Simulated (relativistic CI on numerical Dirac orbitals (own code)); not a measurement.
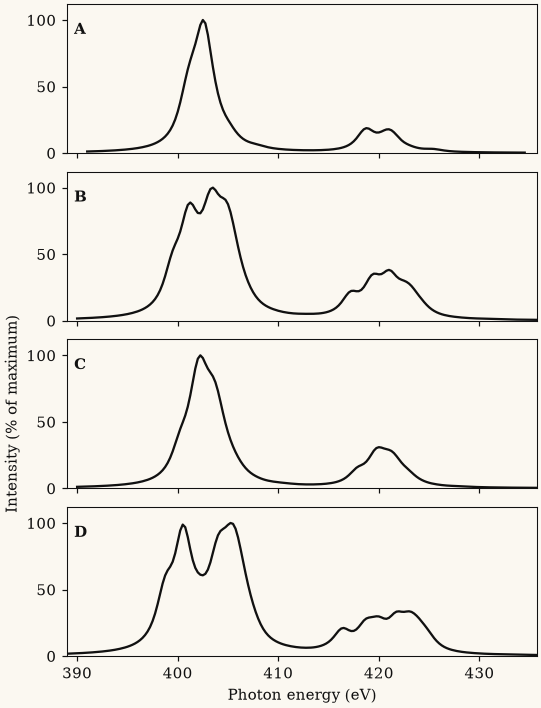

M₂,₃ X-ray absorption of Mo⁴⁺ (molybdenum, Z = 42), [Kr] 4d², in 4 environments. Multiplet model: relativistic Dirac–Coulomb–Breit theory, one configuration a step, Slater integrals scaled by 1, 300 K, Voigt broadening (Lorentzian 2 eV, Gaussian 0.4 eV full widths), computed with a radial Dirac CI code.

(1) a field of D4h symmetry with 10Dq = 23,550, Ds = 30, Dt = 1,030 cm⁻¹
(2) no crystal field (free ion)
(3) a field of D3d symmetry with 10Dq = 33,550, Dσ = −530, Dτ = −300 cm⁻¹
(4) a field of Oh symmetry with 10Dq = 43,200 cm⁻¹

### Which panel belongs to which field?

A is (2), maxima at 402.5 eV (100), 418.8 eV (19) and 420.9 eV (18); B is (3), maxima at 401.3 eV (89), 403.5 eV (100) and 421.0 eV (38); C is (1), maxima at 402.3 eV (100) and 420.0 eV (31); D is (4), maxima at 400.5 eV (99), 405.3 eV (100), 416.5 eV (21), 419.8 eV (30) and 422.9 eV (34) (heights in % of each maximum). The ground-state spin is S = 1.00 in all.

Caveat: free-ion energies, so absolute edge positions are off by a few eV from solids.
